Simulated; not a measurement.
**HfNH2Cl2F: molecular dynamics (part 1 of 2)**

HfNH2Cl2F, computed with RKS PBE/def2-SVP.

It belongs to a series of runs on one base structure; here: dynamics from the start. Figures and captions count atoms from 1; the log counts them from 0 in places.

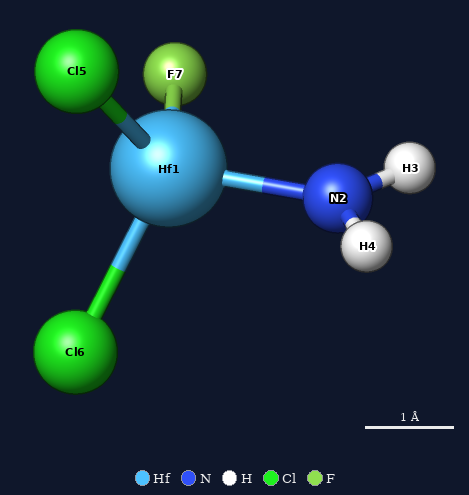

The input geometry (ball-and-stick view, seen at a tilt; atoms are numbered from 1 in the order of the input). Sticks mark near contacts.

The input:
```yaml
crystal:
  periodic: [false, false, false]
  atoms:
    - { symbol: Hf, position_ang: [0.001523, 0.01445, 0.01434] }
    - { symbol: "N", position_ang: [-0.000865, -0.001373, 2.027409] }
    - { symbol: H, position_ang: [-0.472845, -0.695816, 2.619973] }
    - { symbol: H, position_ang: [0.465941, 0.685478, 2.633104] }
    - { symbol: Cl, position_ang: [2.246885, -0.106678, -0.73046] }
    - { symbol: Cl, position_ang: [-0.951496, 2.055446, -0.719905] }
    - { symbol: F, position_ang: [-1.032244, -1.510907, -0.492162] }
basis:
  gaussian: { orbitals: def2-SVP }
hamiltonian:
  xc: pbe
md:
  timestep: 0.5
  n_steps: 150
  ensemble: nvt_langevin
  temperature: 1000.0
  initial_velocities: maxwell_boltzmann
  seed: 661151
  friction: 0.01
```

Run on 2 threads of Arm Neoverse V2, 24 GiB of memory available, shared host.

Run as:
```bash
dft run input.yaml --threads 2 --pin off --max-ram 3072MiB --backend cpu --events-out ev --progress --plain --runs-dir out
```

The program's output:
```
Engine: dft, aarch64-unknown-linux-gnu
Functional definition: PBE
  parameter kappa = 0.804
  parameter beta = 0.06672455060314922
  exchange = pbe_x(kappa = kappa, mu = beta*pi^2/3)
  correlation = pbe_c(beta = beta)
1140 factors; their error is unknown
mean field evaluation 1: about -30563.6656 eV, gradient 7.4e1 eV
mean field evaluation 2: about -30471.0420 eV, gradient 2.1e2 eV
mean field evaluation 4: about -30573.4096 eV, gradient 2.3e1 eV
mean field evaluation 8: about -30574.4446 eV, gradient 1.9e-1 eV
mean field evaluation 16: about -30574.3502 eV, gradient 1.2e-3 eV
mean field -30574.35024243 eV, -1123.5866473705 hartree, gradient 1.7e-5 eV, S^2 0.000000; 0 other end points of the search recorded, 0 dependent functions left out
the calculation of the forces begins
reference -30574.35031895 eV, -1123.5866501823 hartree; 32, 32 occupied and 74, 74 virtual orbitals, 1140 factors
md step     0: t =     0.00 fs  T =   857.1 K  F+E_penalty+E_count = -30574.35024243 eV  E_kin = 0.775560 eV  (30 SCF iters)
these checks for a lower state are left out or cut short: starts, cluster_reference, orbital_swaps, neighbouring_geometries, increment
1140 factors; their error is unknown
mean field -30574.34161594 eV, -1123.5863303527 hartree, gradient 1.3e-5 eV, S^2 0.000000; 0 other end points of the search recorded, 0 dependent functions left out
the calculation of the forces begins
reference -30574.34169243 eV, -1123.5863331637 hartree; 32, 32 occupied and 74, 74 virtual orbitals, 1140 factors
md step     1: t =     0.50 fs  T =   839.8 K  F+E_penalty+E_count = -30574.34161594 eV  E_kin = 0.759862 eV  (30 SCF iters)
[... from here on the SCF iterations and repeated set-up lines of each step are left out, up to the last step ...]
md step     2: t =     1.00 fs  T =   830.5 K  F+E_penalty+E_count = -30574.31845507 eV  E_kin = 0.751480 eV  (31 SCF iters)
md step     3: t =     1.50 fs  T =   739.1 K  F+E_penalty+E_count = -30574.29043628 eV  E_kin = 0.668783 eV  (30 SCF iters)
md step     4: t =     2.00 fs  T =   727.8 K  F+E_penalty+E_count = -30574.27011949 eV  E_kin = 0.658513 eV  (30 SCF iters)
md step     5: t =     2.50 fs  T =   755.1 K  F+E_penalty+E_count = -30574.26389253 eV  E_kin = 0.683272 eV  (30 SCF iters)
md step     6: t =     3.00 fs  T =   751.1 K  F+E_penalty+E_count = -30574.26993003 eV  E_kin = 0.679615 eV  (30 SCF iters)
md step     7: t =     3.50 fs  T =   765.3 K  F+E_penalty+E_count = -30574.28193255 eV  E_kin = 0.692486 eV  (30 SCF iters)
md step     8: t =     4.00 fs  T =   755.1 K  F+E_penalty+E_count = -30574.28969398 eV  E_kin = 0.683269 eV  (30 SCF iters)
md step     9: t =     4.50 fs  T =   761.9 K  F+E_penalty+E_count = -30574.28465922 eV  E_kin = 0.689349 eV  (30 SCF iters)
md step    10: t =     5.00 fs  T =   688.4 K  F+E_penalty+E_count = -30574.26476453 eV  E_kin = 0.622845 eV  (30 SCF iters)
md step    11: t =     5.50 fs  T =   578.3 K  F+E_penalty+E_count = -30574.23535524 eV  E_kin = 0.523281 eV  (30 SCF iters)
md step    12: t =     6.00 fs  T =   579.4 K  F+E_penalty+E_count = -30574.20495161 eV  E_kin = 0.524235 eV  (30 SCF iters)
md step    13: t =     6.50 fs  T =   566.6 K  F+E_penalty+E_count = -30574.17966503 eV  E_kin = 0.512641 eV  (30 SCF iters)
md step    14: t =     7.00 fs  T =   526.7 K  F+E_penalty+E_count = -30574.16438767 eV  E_kin = 0.476613 eV  (31 SCF iters)
md step    15: t =     7.50 fs  T =   574.3 K  F+E_penalty+E_count = -30574.15897976 eV  E_kin = 0.519680 eV  (31 SCF iters)
md step    16: t =     8.00 fs  T =   620.8 K  F+E_penalty+E_count = -30574.16750901 eV  E_kin = 0.561702 eV  (31 SCF iters)
md step    17: t =     8.50 fs  T =   618.5 K  F+E_penalty+E_count = -30574.18101034 eV  E_kin = 0.559587 eV  (31 SCF iters)
md step    18: t =     9.00 fs  T =   601.8 K  F+E_penalty+E_count = -30574.18589937 eV  E_kin = 0.544531 eV  (31 SCF iters)
md step    19: t =     9.50 fs  T =   577.7 K  F+E_penalty+E_count = -30574.17923736 eV  E_kin = 0.522728 eV  (51 SCF iters)
md step    20: t =    10.00 fs  T =   552.5 K  F+E_penalty+E_count = -30574.16584311 eV  E_kin = 0.499895 eV  (31 SCF iters)
md step    21: t =    10.50 fs  T =   575.2 K  F+E_penalty+E_count = -30574.14929344 eV  E_kin = 0.520411 eV  (31 SCF iters)
md step    22: t =    11.00 fs  T =   565.4 K  F+E_penalty+E_count = -30574.13393002 eV  E_kin = 0.511630 eV  (31 SCF iters)
md step    23: t =    11.50 fs  T =   551.2 K  F+E_penalty+E_count = -30574.12369258 eV  E_kin = 0.498769 eV  (31 SCF iters)
md step    24: t =    12.00 fs  T =   535.8 K  F+E_penalty+E_count = -30574.11790680 eV  E_kin = 0.484823 eV  (31 SCF iters)
md step    25: t =    12.50 fs  T =   571.5 K  F+E_penalty+E_count = -30574.11306060 eV  E_kin = 0.517150 eV  (31 SCF iters)
md step    26: t =    13.00 fs  T =   587.6 K  F+E_penalty+E_count = -30574.10544733 eV  E_kin = 0.531695 eV  (31 SCF iters)
md step    27: t =    13.50 fs  T =   578.5 K  F+E_penalty+E_count = -30574.09555625 eV  E_kin = 0.523423 eV  (31 SCF iters)
md step    28: t =    14.00 fs  T =   589.1 K  F+E_penalty+E_count = -30574.08557274 eV  E_kin = 0.533067 eV  (31 SCF iters)
md step    29: t =    14.50 fs  T =   551.1 K  F+E_penalty+E_count = -30574.07852831 eV  E_kin = 0.498678 eV  (30 SCF iters)
md step    30: t =    15.00 fs  T =   556.3 K  F+E_penalty+E_count = -30574.07271069 eV  E_kin = 0.503366 eV  (30 SCF iters)
md step    31: t =    15.50 fs  T =   497.4 K  F+E_penalty+E_count = -30574.06400715 eV  E_kin = 0.450062 eV  (30 SCF iters)
md step    32: t =    16.00 fs  T =   477.7 K  F+E_penalty+E_count = -30574.05145649 eV  E_kin = 0.432253 eV  (31 SCF iters)
md step    33: t =    16.50 fs  T =   462.9 K  F+E_penalty+E_count = -30574.03818290 eV  E_kin = 0.418877 eV  (31 SCF iters)
md step    34: t =    17.00 fs  T =   458.1 K  F+E_penalty+E_count = -30574.02650035 eV  E_kin = 0.414470 eV  (31 SCF iters)
md step    35: t =    17.50 fs  T =   464.8 K  F+E_penalty+E_count = -30574.02030807 eV  E_kin = 0.420565 eV  (31 SCF iters)
md step    36: t =    18.00 fs  T =   507.6 K  F+E_penalty+E_count = -30574.01731296 eV  E_kin = 0.459285 eV  (31 SCF iters)
md step    37: t =    18.50 fs  T =   518.8 K  F+E_penalty+E_count = -30574.01373465 eV  E_kin = 0.469439 eV  (31 SCF iters)
md step    38: t =    19.00 fs  T =   568.9 K  F+E_penalty+E_count = -30574.00985968 eV  E_kin = 0.514753 eV  (31 SCF iters)
md step    39: t =    19.50 fs  T =   562.2 K  F+E_penalty+E_count = -30574.00261324 eV  E_kin = 0.508697 eV  (31 SCF iters)
md step    40: t =    20.00 fs  T =   552.4 K  F+E_penalty+E_count = -30573.99185353 eV  E_kin = 0.499783 eV  (31 SCF iters)
md step    41: t =    20.50 fs  T =   509.3 K  F+E_penalty+E_count = -30573.98082398 eV  E_kin = 0.460784 eV  (31 SCF iters)
md step    42: t =    21.00 fs  T =   510.9 K  F+E_penalty+E_count = -30573.97346192 eV  E_kin = 0.462251 eV  (31 SCF iters)
md step    43: t =    21.50 fs  T =   506.3 K  F+E_penalty+E_count = -30573.97014322 eV  E_kin = 0.458140 eV  (32 SCF iters)
md step    44: t =    22.00 fs  T =   544.1 K  F+E_penalty+E_count = -30573.96782894 eV  E_kin = 0.492312 eV  (31 SCF iters)
md step    45: t =    22.50 fs  T =   597.1 K  F+E_penalty+E_count = -30573.96572794 eV  E_kin = 0.540243 eV  (31 SCF iters)
md step    46: t =    23.00 fs  T =   534.7 K  F+E_penalty+E_count = -30573.96260455 eV  E_kin = 0.483848 eV  (31 SCF iters)
md step    47: t =    23.50 fs  T =   493.4 K  F+E_penalty+E_count = -30573.95625056 eV  E_kin = 0.446479 eV  (31 SCF iters)
md step    48: t =    24.00 fs  T =   462.5 K  F+E_penalty+E_count = -30573.94679710 eV  E_kin = 0.418467 eV  (31 SCF iters)
md step    49: t =    24.50 fs  T =   412.1 K  F+E_penalty+E_count = -30573.93713467 eV  E_kin = 0.372848 eV  (31 SCF iters)
md step    50: t =    25.00 fs  T =   384.3 K  F+E_penalty+E_count = -30573.92965723 eV  E_kin = 0.347746 eV  (32 SCF iters)
md step    51: t =    25.50 fs  T =   346.7 K  F+E_penalty+E_count = -30573.92319376 eV  E_kin = 0.313663 eV  (32 SCF iters)
md step    52: t =    26.00 fs  T =   321.4 K  F+E_penalty+E_count = -30573.91865563 eV  E_kin = 0.290772 eV  (51 SCF iters)
md step    53: t =    26.50 fs  T =   341.3 K  F+E_penalty+E_count = -30573.91714591 eV  E_kin = 0.308847 eV  (31 SCF iters)
md step    54: t =    27.00 fs  T =   374.0 K  F+E_penalty+E_count = -30573.91695701 eV  E_kin = 0.338427 eV  (31 SCF iters)
md step    55: t =    27.50 fs  T =   353.7 K  F+E_penalty+E_count = -30573.91620616 eV  E_kin = 0.320054 eV  (31 SCF iters)
md step    56: t =    28.00 fs  T =   325.3 K  F+E_penalty+E_count = -30573.91444969 eV  E_kin = 0.294333 eV  (31 SCF iters)
md step    57: t =    28.50 fs  T =   331.2 K  F+E_penalty+E_count = -30573.91045449 eV  E_kin = 0.299662 eV  (31 SCF iters)
md step    58: t =    29.00 fs  T =   299.2 K  F+E_penalty+E_count = -30573.90147051 eV  E_kin = 0.270763 eV  (31 SCF iters)
md step    59: t =    29.50 fs  T =   288.5 K  F+E_penalty+E_count = -30573.88813416 eV  E_kin = 0.261063 eV  (31 SCF iters)
md step    60: t =    30.00 fs  T =   256.2 K  F+E_penalty+E_count = -30573.87461397 eV  E_kin = 0.231815 eV  (31 SCF iters)
md step    61: t =    30.50 fs  T =   244.6 K  F+E_penalty+E_count = -30573.86739305 eV  E_kin = 0.221292 eV  (31 SCF iters)
md step    62: t =    31.00 fs  T =   312.4 K  F+E_penalty+E_count = -30573.87220303 eV  E_kin = 0.282659 eV  (31 SCF iters)
md step    63: t =    31.50 fs  T =   377.8 K  F+E_penalty+E_count = -30573.88646858 eV  E_kin = 0.341868 eV  (31 SCF iters)
md step    64: t =    32.00 fs  T =   400.5 K  F+E_penalty+E_count = -30573.89877801 eV  E_kin = 0.362375 eV  (31 SCF iters)
md step    65: t =    32.50 fs  T =   421.4 K  F+E_penalty+E_count = -30573.90329301 eV  E_kin = 0.381322 eV  (31 SCF iters)
md step    66: t =    33.00 fs  T =   416.9 K  F+E_penalty+E_count = -30573.89888179 eV  E_kin = 0.377192 eV  (31 SCF iters)
md step    67: t =    33.50 fs  T =   410.6 K  F+E_penalty+E_count = -30573.88942768 eV  E_kin = 0.371502 eV  (32 SCF iters)
md step    68: t =    34.00 fs  T =   441.6 K  F+E_penalty+E_count = -30573.88238739 eV  E_kin = 0.399599 eV  (31 SCF iters)
md step    69: t =    34.50 fs  T =   482.0 K  F+E_penalty+E_count = -30573.87962421 eV  E_kin = 0.436079 eV  (31 SCF iters)
md step    70: t =    35.00 fs  T =   459.9 K  F+E_penalty+E_count = -30573.88282771 eV  E_kin = 0.416098 eV  (31 SCF iters)
md step    71: t =    35.50 fs  T =   506.6 K  F+E_penalty+E_count = -30573.89532220 eV  E_kin = 0.458390 eV  (31 SCF iters)
md step    72: t =    36.00 fs  T =   517.0 K  F+E_penalty+E_count = -30573.91408291 eV  E_kin = 0.467784 eV  (31 SCF iters)
md step    73: t =    36.50 fs  T =   558.0 K  F+E_penalty+E_count = -30573.93244128 eV  E_kin = 0.504918 eV  (31 SCF iters)
md step    74: t =    37.00 fs  T =   554.6 K  F+E_penalty+E_count = -30573.94848194 eV  E_kin = 0.501774 eV  (31 SCF iters)
md step    75: t =    37.50 fs  T =   558.2 K  F+E_penalty+E_count = -30573.96114306 eV  E_kin = 0.505106 eV  (32 SCF iters)
md step    76: t =    38.00 fs  T =   582.9 K  F+E_penalty+E_count = -30573.96350348 eV  E_kin = 0.527414 eV  (31 SCF iters)
md step    77: t =    38.50 fs  T =   585.9 K  F+E_penalty+E_count = -30573.95223822 eV  E_kin = 0.530105 eV  (32 SCF iters)
md step    78: t =    39.00 fs  T =   567.5 K  F+E_penalty+E_count = -30573.93173094 eV  E_kin = 0.513501 eV  (31 SCF iters)
md step    79: t =    39.50 fs  T =   544.0 K  F+E_penalty+E_count = -30573.91152153 eV  E_kin = 0.492201 eV  (31 SCF iters)
md step    80: t =    40.00 fs  T =   572.7 K  F+E_penalty+E_count = -30573.90019778 eV  E_kin = 0.518171 eV  (31 SCF iters)
md step    81: t =    40.50 fs  T =   557.0 K  F+E_penalty+E_count = -30573.89984462 eV  E_kin = 0.504029 eV  (31 SCF iters)
md step    82: t =    41.00 fs  T =   536.6 K  F+E_penalty+E_count = -30573.90768018 eV  E_kin = 0.485499 eV  (32 SCF iters)
md step    83: t =    41.50 fs  T =   491.1 K  F+E_penalty+E_count = -30573.91403821 eV  E_kin = 0.444373 eV  (32 SCF iters)
md step    84: t =    42.00 fs  T =   510.3 K  F+E_penalty+E_count = -30573.91514585 eV  E_kin = 0.461728 eV  (31 SCF iters)
md step    85: t =    42.50 fs  T =   463.5 K  F+E_penalty+E_count = -30573.91058735 eV  E_kin = 0.419402 eV  (50 SCF iters)
md step    86: t =    43.00 fs  T =   469.6 K  F+E_penalty+E_count = -30573.90333563 eV  E_kin = 0.424912 eV  (32 SCF iters)
md step    87: t =    43.50 fs  T =   465.3 K  F+E_penalty+E_count = -30573.89705897 eV  E_kin = 0.421010 eV  (31 SCF iters)
md step    88: t =    44.00 fs  T =   462.9 K  F+E_penalty+E_count = -30573.89138693 eV  E_kin = 0.418848 eV  (31 SCF iters)
md step    89: t =    44.50 fs  T =   476.3 K  F+E_penalty+E_count = -30573.88585891 eV  E_kin = 0.430944 eV  (31 SCF iters)
md step    90: t =    45.00 fs  T =   475.9 K  F+E_penalty+E_count = -30573.88317890 eV  E_kin = 0.430563 eV  (31 SCF iters)
md step    91: t =    45.50 fs  T =   465.1 K  F+E_penalty+E_count = -30573.88602612 eV  E_kin = 0.420832 eV  (31 SCF iters)
md step    92: t =    46.00 fs  T =   466.2 K  F+E_penalty+E_count = -30573.89441787 eV  E_kin = 0.421786 eV  (32 SCF iters)
md step    93: t =    46.50 fs  T =   498.5 K  F+E_penalty+E_count = -30573.90642504 eV  E_kin = 0.451014 eV  (31 SCF iters)
md step    94: t =    47.00 fs  T =   537.4 K  F+E_penalty+E_count = -30573.91875193 eV  E_kin = 0.486258 eV  (31 SCF iters)
md step    95: t =    47.50 fs  T =   557.4 K  F+E_penalty+E_count = -30573.92845705 eV  E_kin = 0.504384 eV  (31 SCF iters)
md step    96: t =    48.00 fs  T =   536.9 K  F+E_penalty+E_count = -30573.93513525 eV  E_kin = 0.485768 eV  (31 SCF iters)
md step    97: t =    48.50 fs  T =   516.4 K  F+E_penalty+E_count = -30573.93975577 eV  E_kin = 0.467292 eV  (31 SCF iters)
md step    98: t =    49.00 fs  T =   522.6 K  F+E_penalty+E_count = -30573.94397505 eV  E_kin = 0.472871 eV  (31 SCF iters)
md step    99: t =    49.50 fs  T =   557.6 K  F+E_penalty+E_count = -30573.95085186 eV  E_kin = 0.504535 eV  (31 SCF iters)
md step   100: t =    50.00 fs  T =   538.5 K  F+E_penalty+E_count = -30573.96367614 eV  E_kin = 0.487262 eV  (30 SCF iters)
md step   101: t =    50.50 fs  T =   537.2 K  F+E_penalty+E_count = -30573.97821144 eV  E_kin = 0.486093 eV  (31 SCF iters)
md step   102: t =    51.00 fs  T =   572.9 K  F+E_penalty+E_count = -30573.98928994 eV  E_kin = 0.518381 eV  (32 SCF iters)
md step   103: t =    51.50 fs  T =   603.9 K  F+E_penalty+E_count = -30573.99372447 eV  E_kin = 0.546430 eV  (31 SCF iters)
md step   104: t =    52.00 fs  T =   611.6 K  F+E_penalty+E_count = -30573.99212390 eV  E_kin = 0.553349 eV  (32 SCF iters)
md step   105: t =    52.50 fs  T =   684.1 K  F+E_penalty+E_count = -30573.98544235 eV  E_kin = 0.618953 eV  (32 SCF iters)
md step   106: t =    53.00 fs  T =   659.0 K  F+E_penalty+E_count = -30573.97657189 eV  E_kin = 0.596269 eV  (31 SCF iters)
md step   107: t =    53.50 fs  T =   725.4 K  F+E_penalty+E_count = -30573.96910081 eV  E_kin = 0.656384 eV  (31 SCF iters)
md step   108: t =    54.00 fs  T =   729.7 K  F+E_penalty+E_count = -30573.96304783 eV  E_kin = 0.660224 eV  (31 SCF iters)
md step   109: t =    54.50 fs  T =   662.7 K  F+E_penalty+E_count = -30573.95819063 eV  E_kin = 0.599611 eV  (31 SCF iters)
md step   110: t =    55.00 fs  T =   695.0 K  F+E_penalty+E_count = -30573.95570461 eV  E_kin = 0.628819 eV  (31 SCF iters)
md step   111: t =    55.50 fs  T =   736.1 K  F+E_penalty+E_count = -30573.95736111 eV  E_kin = 0.666060 eV  (31 SCF iters)
md step   112: t =    56.00 fs  T =   718.1 K  F+E_penalty+E_count = -30573.96135126 eV  E_kin = 0.649773 eV  (31 SCF iters)
md step   113: t =    56.50 fs  T =   722.1 K  F+E_penalty+E_count = -30573.96710871 eV  E_kin = 0.653371 eV  (31 SCF iters)
md step   114: t =    57.00 fs  T =   680.7 K  F+E_penalty+E_count = -30573.97278482 eV  E_kin = 0.615955 eV  (31 SCF iters)
md step   115: t =    57.50 fs  T =   652.4 K  F+E_penalty+E_count = -30573.97703695 eV  E_kin = 0.590265 eV  (31 SCF iters)
md step   116: t =    58.00 fs  T =   651.5 K  F+E_penalty+E_count = -30573.98110080 eV  E_kin = 0.589510 eV  (31 SCF iters)
md step   117: t =    58.50 fs  T =   672.4 K  F+E_penalty+E_count = -30573.98590142 eV  E_kin = 0.608433 eV  (31 SCF iters)
md step   118: t =    59.00 fs  T =   677.2 K  F+E_penalty+E_count = -30573.99018241 eV  E_kin = 0.612768 eV  (49 SCF iters)
md step   119: t =    59.50 fs  T =   706.7 K  F+E_penalty+E_count = -30573.99387949 eV  E_kin = 0.639473 eV  (31 SCF iters)
md step   120: t =    60.00 fs  T =   657.3 K  F+E_penalty+E_count = -30573.99611643 eV  E_kin = 0.594717 eV  (31 SCF iters)
md step   121: t =    60.50 fs  T =   671.7 K  F+E_penalty+E_count = -30573.99591799 eV  E_kin = 0.607755 eV  (30 SCF iters)
md step   122: t =    61.00 fs  T =   662.9 K  F+E_penalty+E_count = -30573.99307063 eV  E_kin = 0.599819 eV  (30 SCF iters)
md step   123: t =    61.50 fs  T =   659.0 K  F+E_penalty+E_count = -30573.98626387 eV  E_kin = 0.596267 eV  (31 SCF iters)
md step   124: t =    62.00 fs  T =   660.3 K  F+E_penalty+E_count = -30573.97485751 eV  E_kin = 0.597422 eV  (31 SCF iters)
md step   125: t =    62.50 fs  T =   646.7 K  F+E_penalty+E_count = -30573.95999881 eV  E_kin = 0.585164 eV  (30 SCF iters)
md step   126: t =    63.00 fs  T =   619.7 K  F+E_penalty+E_count = -30573.94275745 eV  E_kin = 0.560713 eV  (30 SCF iters)
```

The PBE/def2-SVP dynamics run behind this (7 atoms in its input) took 4.8 min of wall time on 2 threads of Arm Neoverse V2. The machine was shared, and the program was a development build.
